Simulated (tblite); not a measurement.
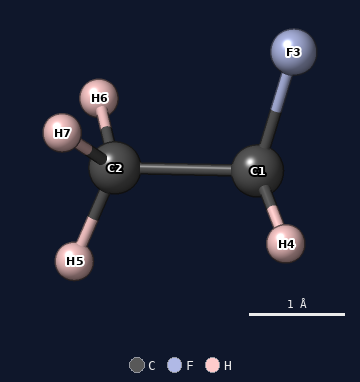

*The structure as given in the input (ball-and-stick view, seen at a tilt; atoms are numbered from 1 in the order of the input).*

Bond lengths as drawn: C–C 1.52 Å, C–F 1.36 Å and C–H 1.08 to 1.12 Å.

## Geometry relaxation of C2H4F

The run: geometry relaxation of C2H4F, multiplicity 2, SMILES C[CH]F. Method and program: GFN2-xTB geometry optimisation, gas phase (tblite 0.8.0).

## The input
```
{"job": {"kind": "relax", "xc": "GFN2-xTB", "basis": "xTB"}, "charge": 0, "multiplicity": 2}
C      0.868728    -0.036829    -0.341084
C     -0.613643    -0.046956    -0.018946
F      1.384611     1.113654     0.165620
H      1.372148    -0.927902     0.011662
H     -1.132577    -0.963644    -0.361245
H     -1.038266     0.846191    -0.534411
H     -0.819620     0.067689     1.063883
```

The first line tells a small driver script what to run in tblite; the rest is the geometry in Å.

Machine: 1 CPU thread, shared host.

Launch command:
```bash
OMP_NUM_THREADS=1 python <driver script> task.json out
```

## Output
```
step      E/eV     max force
  0    -298.20661    2.350
  1    -298.30650    1.418
  2    -298.37725    0.586
  3    -298.39345    0.397
  4    -298.41254    0.498
  5    -298.42130    0.433
  6    -298.42819    0.325
  7    -298.43403    0.265
  8    -298.43966    0.230
  9    -298.44296    0.159
 10    -298.44468    0.127
 11    -298.44582    0.116
 12    -298.44704    0.107
 13    -298.44786    0.076
 14    -298.44815    0.047
 15    -298.44825    0.033
 16    -298.44832    0.024
 17    -298.44836    0.020
 18    -298.44840    0.015
 19    -298.44842    0.012
 20    -298.44843    0.012
 21    -298.44844    0.010
 22    -298.44845    0.011
 23    -298.44847    0.011
 24    -298.44848    0.012
 25    -298.44849    0.010
 26    -298.44850    0.007
```

## Trajectory as extended XYZ (Å, eV, eV/Å), 27 frames, from step=0 to step=26
```
7
Properties=species:S:1:pos:R:3:forces:R:3 step=0 energy=-298.20661
C     0.8687   -0.0368   -0.3411   -1.6430  -0.0230   1.6800
C    -0.6136   -0.0470   -0.0189   -0.2170   0.2580  -0.9610
F     1.3846    1.1137    0.1656    0.4980  -0.3120  -0.4250
H     1.3721   -0.9279    0.0117    0.5930   0.1510  -0.3470
H    -1.1326   -0.9636   -0.3612    0.4770   0.5770   0.0670
H    -1.0383    0.8462   -0.5344   -0.0230  -0.6500   0.4180
H    -0.8196    0.0677    1.0639    0.3150   0.0000  -0.4320
7
Properties=species:S:1:pos:R:3:forces:R:3 step=1 energy=-298.30650
C     0.8453   -0.0372   -0.3171   -0.7250  -0.2290   1.1970
C    -0.6167   -0.0433   -0.0327   -0.3040   0.1160  -0.1030
F     1.3917    1.1092    0.1595    0.3920  -0.1980  -0.3280
H     1.3806   -0.9257    0.0067    0.3760   0.2320  -0.3310
H    -1.1258   -0.9554   -0.3603    0.2930   0.2760  -0.0830
H    -1.0386    0.8369   -0.5284   -0.2200  -0.1990   0.1160
H    -0.8151    0.0677    1.0577    0.1880   0.0020  -0.4670
7
Properties=species:S:1:pos:R:3:forces:R:3 step=2 energy=-298.37725
C     0.8152   -0.0444   -0.2721    0.3770  -0.1300   0.4290
C    -0.6272   -0.0385   -0.0402   -0.2560   0.0050   0.4340
F     1.4062    1.1016    0.1474    0.2170  -0.0960  -0.2070
H     1.3950   -0.9178   -0.0052    0.1960   0.0730  -0.1990
H    -1.1145   -0.9442   -0.3626   -0.0040  -0.1750  -0.2370
H    -1.0456    0.8278   -0.5229   -0.3880   0.2790  -0.1880
H    -0.8078    0.0678    1.0412   -0.1410   0.0450  -0.0310
7
Properties=species:S:1:pos:R:3:forces:R:3 step=3 energy=-298.39345
C     0.8133   -0.0475   -0.2550    0.2670  -0.0550   0.1980
C    -0.6333   -0.0371   -0.0366   -0.1030   0.0380   0.2460
F     1.4129    1.0983    0.1413    0.2220   0.0050  -0.1390
H     1.4017   -0.9153   -0.0109    0.2110  -0.0620  -0.1270
H    -1.1119   -0.9442   -0.3666   -0.0320  -0.1830  -0.2100
H    -1.0529    0.8295   -0.5242   -0.3100   0.2010  -0.1460
H    -0.8084    0.0685    1.0375   -0.2550   0.0570   0.1780
7
Properties=species:S:1:pos:R:3:forces:R:3 step=4 energy=-298.41254
C     0.8131   -0.0521   -0.2276    0.0690   0.0340  -0.0530
C    -0.6424   -0.0337   -0.0298    0.0540   0.0230  -0.0470
F     1.4278    1.0945    0.1302    0.1960   0.0900  -0.0640
H     1.4164   -0.9145   -0.0211    0.1590  -0.1550  -0.0570
H    -1.1087   -0.9475   -0.3764    0.0160  -0.0250  -0.0870
H    -1.0689    0.8345   -0.5282   -0.1130  -0.0200  -0.0100
H    -0.8159    0.0710    1.0383   -0.3800   0.0540   0.3170
7
Properties=species:S:1:pos:R:3:forces:R:3 step=5 energy=-298.42130
C     0.8141   -0.0543   -0.2123    0.0020   0.0590  -0.1170
C    -0.6470   -0.0315   -0.0265    0.1220   0.0220  -0.0450
F     1.4399    1.0938    0.1224    0.1370   0.0640  -0.0460
H     1.4276   -0.9165   -0.0282    0.0620  -0.1070  -0.0430
H    -1.1062   -0.9493   -0.3833    0.0530   0.0720  -0.0060
H    -1.0800    0.8367   -0.5304    0.0120  -0.1370   0.0650
H    -0.8269    0.0733    1.0439   -0.3870   0.0270   0.1930
7
Properties=species:S:1:pos:R:3:forces:R:3 step=6 energy=-298.42819
C     0.8162   -0.0552   -0.2015   -0.0220   0.0590  -0.1080
C    -0.6488   -0.0294   -0.0230    0.1290   0.0030   0.0310
F     1.4524    1.0939    0.1148    0.0700   0.0070  -0.0450
H     1.4376   -0.9195   -0.0353   -0.0490  -0.0110  -0.0450
H    -1.1031   -0.9494   -0.3893    0.0890   0.1350   0.0610
H    -1.0892    0.8362   -0.5312    0.1060  -0.1850   0.1050
H    -0.8437    0.0756    1.0510   -0.3250  -0.0080   0.0000
7
Properties=species:S:1:pos:R:3:forces:R:3 step=7 energy=-298.43403
C     0.8189   -0.0548   -0.1960   -0.0330   0.0450  -0.0520
C    -0.6477   -0.0279   -0.0186    0.0910  -0.0120   0.0990
F     1.4634    1.0942    0.1080    0.0210  -0.0400  -0.0490
H     1.4441   -0.9220   -0.0417   -0.1230   0.0700  -0.0490
H    -1.0991   -0.9472   -0.3929    0.1070   0.1300   0.0950
H    -1.0945    0.8327   -0.5301    0.1540  -0.1560   0.1030
H    -0.8638    0.0773    1.0568   -0.2170  -0.0370  -0.1470
7
Properties=species:S:1:pos:R:3:forces:R:3 step=8 energy=-298.43966
C     0.8214   -0.0531   -0.1937   -0.0310   0.0230   0.0290
C    -0.6442   -0.0270   -0.0125    0.0190  -0.0200   0.1310
F     1.4739    1.0941    0.1010   -0.0100  -0.0600  -0.0510
H     1.4471   -0.9234   -0.0483   -0.1540   0.1140  -0.0520
H    -1.0933   -0.9428   -0.3941    0.1010   0.0530   0.0940
H    -1.0957    0.8263   -0.5270    0.1550  -0.0530   0.0590
H    -0.8878    0.0781    1.0601   -0.0800  -0.0570  -0.2080
7
Properties=species:S:1:pos:R:3:forces:R:3 step=9 energy=-298.44296
C     0.8218   -0.0513   -0.1936   -0.0210   0.0110   0.0760
C    -0.6411   -0.0269   -0.0075   -0.0270  -0.0160   0.0900
F     1.4792    1.0935    0.0967   -0.0110  -0.0360  -0.0470
H     1.4454   -0.9225   -0.0525   -0.1240   0.0850  -0.0500
H    -1.0883   -0.9392   -0.3926    0.0740  -0.0410   0.0620
H    -1.0926    0.8213   -0.5238    0.1150   0.0500   0.0040
H    -0.9031    0.0774    1.0588   -0.0060  -0.0540  -0.1360
7
Properties=species:S:1:pos:R:3:forces:R:3 step=10 energy=-298.44468
C     0.8209   -0.0501   -0.1920   -0.0100   0.0130   0.0800
C    -0.6400   -0.0270   -0.0043   -0.0390  -0.0070   0.0120
F     1.4817    1.0927    0.0938   -0.0020   0.0030  -0.0380
H     1.4424   -0.9207   -0.0554   -0.0760   0.0260  -0.0420
H    -1.0844   -0.9382   -0.3905    0.0470  -0.0930   0.0310
H    -1.0886    0.8196   -0.5220    0.0760   0.0980  -0.0270
H    -0.9106    0.0760    1.0560    0.0050  -0.0400  -0.0170
7
Properties=species:S:1:pos:R:3:forces:R:3 step=11 energy=-298.44582
C     0.8195   -0.0492   -0.1881   -0.0060   0.0160   0.0600
C    -0.6403   -0.0270   -0.0022   -0.0320   0.0040  -0.0450
F     1.4840    1.0921    0.0907    0.0010   0.0360  -0.0260
H     1.4398   -0.9192   -0.0586   -0.0350  -0.0280  -0.0310
H    -1.0807   -0.9392   -0.3890    0.0270  -0.1000   0.0120
H    -1.0853    0.8202   -0.5214    0.0510   0.0980  -0.0360
H    -0.9157    0.0745    1.0541   -0.0050  -0.0260   0.0650
7
Properties=species:S:1:pos:R:3:forces:R:3 step=12 energy=-298.44704
C     0.8178   -0.0481   -0.1810   -0.0030   0.0150   0.0290
C    -0.6416   -0.0267   -0.0003   -0.0170   0.0130  -0.0710
F     1.4876    1.0921    0.0859   -0.0060   0.0620  -0.0130
H     1.4371   -0.9181   -0.0635    0.0010  -0.0740  -0.0170
H    -1.0756   -0.9422   -0.3875    0.0100  -0.0700  -0.0030
H    -1.0813    0.8228   -0.5214    0.0280   0.0650  -0.0310
H    -0.9227    0.0724    1.0533   -0.0150  -0.0120   0.1050
7
Properties=species:S:1:pos:R:3:forces:R:3 step=13 energy=-298.44786
C     0.8167   -0.0471   -0.1740    0.0030   0.0040   0.0080
C    -0.6432   -0.0261    0.0006    0.0000   0.0140  -0.0440
F     1.4908    1.0930    0.0814   -0.0200   0.0580  -0.0050
H     1.4352   -0.9184   -0.0681    0.0130  -0.0750  -0.0070
H    -1.0712   -0.9458   -0.3866    0.0030  -0.0170  -0.0080
H    -1.0780    0.8260   -0.5221    0.0140   0.0200  -0.0170
H    -0.9290    0.0706    1.0543   -0.0120  -0.0040   0.0730
7
Properties=species:S:1:pos:R:3:forces:R:3 step=14 energy=-298.44815
C     0.8166   -0.0467   -0.1711    0.0040  -0.0060   0.0050
C    -0.6439   -0.0257    0.0005    0.0090   0.0080  -0.0050
F     1.4915    1.0943    0.0795   -0.0280   0.0360  -0.0050
H     1.4345   -0.9198   -0.0701    0.0070  -0.0460  -0.0040
H    -1.0694   -0.9476   -0.3863    0.0020   0.0150  -0.0070
H    -1.0764    0.8279   -0.5227    0.0090  -0.0050  -0.0060
H    -0.9316    0.0698    1.0557   -0.0030  -0.0020   0.0220
7
Properties=species:S:1:pos:R:3:forces:R:3 step=15 energy=-298.44825
C     0.8169   -0.0467   -0.1709    0.0040  -0.0100   0.0080
C    -0.6439   -0.0256    0.0003    0.0090   0.0030   0.0150
F     1.4907    1.0954    0.0793   -0.0280   0.0160  -0.0070
H     1.4342   -0.9210   -0.0703    0.0010  -0.0200  -0.0030
H    -1.0692   -0.9478   -0.3863    0.0030   0.0240  -0.0060
H    -1.0757    0.8284   -0.5231    0.0080  -0.0110  -0.0010
H    -0.9317    0.0695    1.0565    0.0020  -0.0010  -0.0050
7
Properties=species:S:1:pos:R:3:forces:R:3 step=16 energy=-298.44832
C     0.8172   -0.0469   -0.1711    0.0050  -0.0110   0.0110
C    -0.6435   -0.0255    0.0004    0.0060  -0.0020   0.0200
F     1.4893    1.0964    0.0793   -0.0220  -0.0010  -0.0090
H     1.4339   -0.9222   -0.0702   -0.0020   0.0020  -0.0030
H    -1.0692   -0.9475   -0.3864    0.0020   0.0210  -0.0060
H    -1.0750    0.8285   -0.5233    0.0070  -0.0090   0.0020
H    -0.9313    0.0693    1.0569    0.0040   0.0000  -0.0160
7
Properties=species:S:1:pos:R:3:forces:R:3 step=17 energy=-298.44836
C     0.8174   -0.0472   -0.1708    0.0040  -0.0090   0.0120
C    -0.6432   -0.0254    0.0007    0.0030  -0.0050   0.0140
F     1.4881    1.0972    0.0790   -0.0150  -0.0090  -0.0090
H     1.4338   -0.9230   -0.0704   -0.0010   0.0130  -0.0020
H    -1.0691   -0.9468   -0.3866   -0.0020   0.0120  -0.0070
H    -1.0744    0.8283   -0.5234    0.0070  -0.0040   0.0030
H    -0.9312    0.0692    1.0570    0.0040   0.0010  -0.0120
7
Properties=species:S:1:pos:R:3:forces:R:3 step=18 energy=-298.44840
C     0.8175   -0.0476   -0.1699    0.0020  -0.0050   0.0090
C    -0.6430   -0.0254    0.0012    0.0000  -0.0060   0.0040
F     1.4872    1.0975    0.0783   -0.0060  -0.0090  -0.0080
H     1.4338   -0.9234   -0.0708    0.0030   0.0150   0.0000
H    -1.0688   -0.9462   -0.3869   -0.0060   0.0020  -0.0070
H    -1.0738    0.8281   -0.5234    0.0070   0.0010   0.0040
H    -0.9315    0.0692    1.0569    0.0010   0.0020  -0.0020
7
Properties=species:S:1:pos:R:3:forces:R:3 step=19 energy=-298.44842
C     0.8174   -0.0479   -0.1686    0.0000  -0.0020   0.0040
C    -0.6429   -0.0254    0.0016   -0.0020  -0.0050  -0.0030
F     1.4869    1.0976    0.0774   -0.0010  -0.0040  -0.0060
H     1.4341   -0.9234   -0.0713    0.0060   0.0090   0.0020
H    -1.0685   -0.9458   -0.3873   -0.0090  -0.0040  -0.0060
H    -1.0734    0.8280   -0.5233    0.0070   0.0040   0.0040
H    -0.9322    0.0691    1.0569   -0.0020   0.0020   0.0050
7
Properties=species:S:1:pos:R:3:forces:R:3 step=20 energy=-298.44843
C     0.8173   -0.0482   -0.1674   -0.0020   0.0000  -0.0020
C    -0.6430   -0.0255    0.0019   -0.0020  -0.0040  -0.0050
F     1.4869    1.0975    0.0766    0.0020   0.0020  -0.0040
H     1.4344   -0.9233   -0.0718    0.0080   0.0030   0.0040
H    -1.0684   -0.9456   -0.3877   -0.0100  -0.0050  -0.0040
H    -1.0731    0.8281   -0.5232    0.0080   0.0040   0.0040
H    -0.9328    0.0691    1.0570   -0.0040   0.0000   0.0060
7
Properties=species:S:1:pos:R:3:forces:R:3 step=21 energy=-298.44844
C     0.8172   -0.0484   -0.1665   -0.0030   0.0010  -0.0060
C    -0.6431   -0.0257    0.0021   -0.0020  -0.0030  -0.0040
F     1.4869    1.0975    0.0759    0.0030   0.0060  -0.0020
H     1.4349   -0.9230   -0.0721    0.0090  -0.0020   0.0050
H    -1.0686   -0.9456   -0.3881   -0.0090  -0.0040  -0.0010
H    -1.0726    0.8282   -0.5230    0.0080   0.0040   0.0040
H    -0.9333    0.0692    1.0571   -0.0040  -0.0020   0.0040
7
Properties=species:S:1:pos:R:3:forces:R:3 step=22 energy=-298.44845
C     0.8171   -0.0487   -0.1657   -0.0030   0.0010  -0.0080
C    -0.6432   -0.0260    0.0023   -0.0020   0.0000   0.0000
F     1.4866    1.0976    0.0751    0.0020   0.0080  -0.0010
H     1.4356   -0.9227   -0.0721    0.0070  -0.0060   0.0060
H    -1.0691   -0.9455   -0.3887   -0.0070   0.0000   0.0030
H    -1.0718    0.8285   -0.5227    0.0060   0.0030   0.0030
H    -0.9338    0.0691    1.0573   -0.0040  -0.0060  -0.0010
7
Properties=species:S:1:pos:R:3:forces:R:3 step=23 energy=-298.44847
C     0.8171   -0.0491   -0.1654   -0.0010   0.0000  -0.0070
C    -0.6433   -0.0264    0.0023   -0.0010   0.0030   0.0020
F     1.4861    1.0979    0.0743    0.0010   0.0060  -0.0020
H     1.4364   -0.9225   -0.0718    0.0050  -0.0060   0.0060
H    -1.0701   -0.9455   -0.3892   -0.0030   0.0030   0.0050
H    -1.0707    0.8288   -0.5223    0.0020   0.0030   0.0020
H    -0.9341    0.0690    1.0575   -0.0030  -0.0090  -0.0060
7
Properties=species:S:1:pos:R:3:forces:R:3 step=24 energy=-298.44848
C     0.8171   -0.0493   -0.1658    0.0010  -0.0010  -0.0040
C    -0.6433   -0.0268    0.0024    0.0000   0.0040   0.0020
F     1.4854    1.0982    0.0739    0.0000   0.0020  -0.0030
H     1.4371   -0.9224   -0.0713    0.0020  -0.0030   0.0050
H    -1.0711   -0.9453   -0.3894    0.0010   0.0050   0.0060
H    -1.0697    0.8291   -0.5219   -0.0020   0.0030   0.0000
H    -0.9341    0.0687    1.0576   -0.0020  -0.0100  -0.0070
7
Properties=species:S:1:pos:R:3:forces:R:3 step=25 energy=-298.44849
C     0.8172   -0.0495   -0.1663    0.0020  -0.0020   0.0000
C    -0.6433   -0.0269    0.0023    0.0010   0.0040   0.0000
F     1.4849    1.0984    0.0737   -0.0010  -0.0020  -0.0040
H     1.4374   -0.9224   -0.0708    0.0000   0.0000   0.0050
H    -1.0716   -0.9452   -0.3893    0.0020   0.0050   0.0040
H    -1.0691    0.8293   -0.5217   -0.0040   0.0030   0.0000
H    -0.9340    0.0684    1.0575    0.0000  -0.0090  -0.0040
7
Properties=species:S:1:pos:R:3:forces:R:3 step=26 energy=-298.44850
C     0.8173   -0.0496   -0.1666    0.0020  -0.0010   0.0030
C    -0.6432   -0.0269    0.0023    0.0020   0.0030  -0.0020
F     1.4846    1.0986    0.0735    0.0000  -0.0040  -0.0050
H     1.4376   -0.9224   -0.0703   -0.0010   0.0020   0.0040
H    -1.0720   -0.9450   -0.3892    0.0030   0.0030   0.0000
H    -1.0688    0.8295   -0.5216   -0.0050   0.0030   0.0000
H    -0.9340    0.0680    1.0573    0.0010  -0.0070   0.0000
```

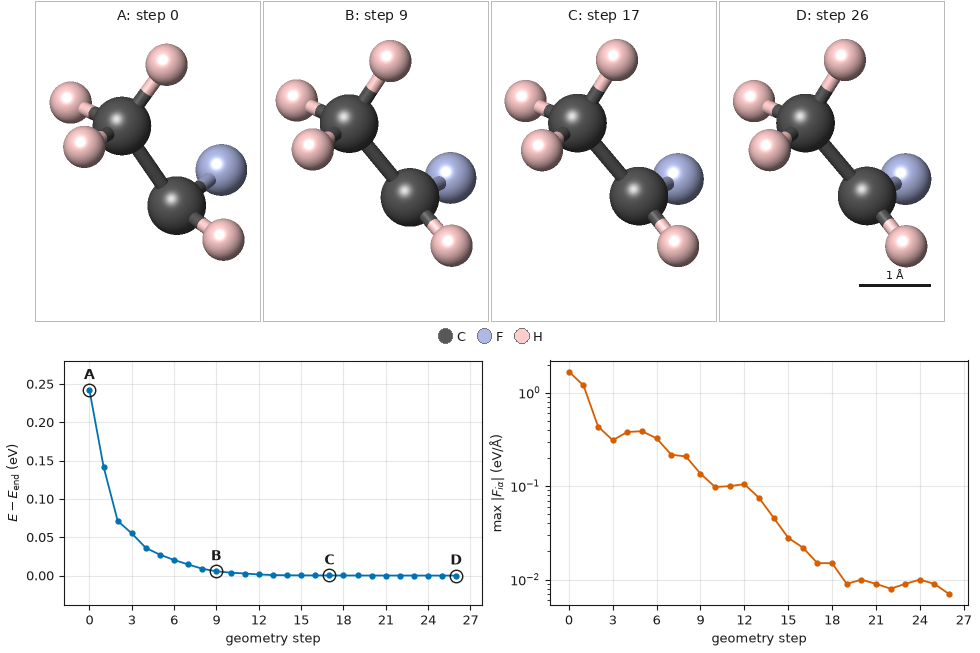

*Frames of the relaxation (ball-and-stick view, seen at a tilt) above the curves, on which the letters mark them (steps are counted from 0).*

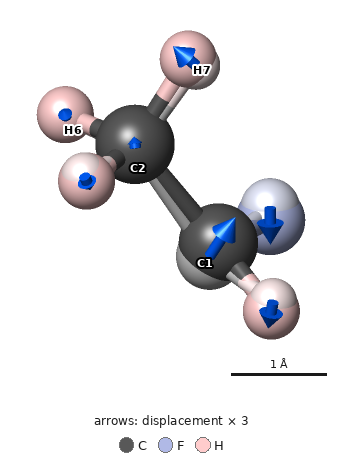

*Start (faint) and end (solid) with the displacements as blue arrows, magnified 3 times (ball-and-stick view, seen at a tilt). The two geometries are laid on each other by the best rigid fit.*

After 26 geometry steps the energy has fallen by 0.242 eV. The largest force component goes from 1.7 to 0.007 eV/Å. The largest move after the best rigid fit is that of C1, 0.18 Å. By element the largest moves are C 0.18 Å, F 0.14 Å, H 0.11 Å. Among the contacts that change: C1–C2 1.517 → 1.470 Å, C2–H6 1.115 → 1.090 Å, C2–H5 1.108 → 1.086 Å, C2–H7 1.108 → 1.098 Å. Among the angles that change: C2–C1–H4 112.3° → 125.1°, C2–C1–F3 107.3° → 117.2°, C1–C2–H6 105.6° → 110.2°. (Atoms are counted from 1 in the order of the input.)

## Results in brief

```json
{"quantity": "outcome", "value": "converged"}
{"quantity": "total energy", "value": "−298.4485 eV"}
{"quantity": "peak memory", "value": "0.18 GiB"}
```

The GFN2-xTB geometry optimisation behind this (7 atoms in its input) took 0.06 s of wall time on one thread of Arm Neoverse V2. The machine was shared with other jobs.
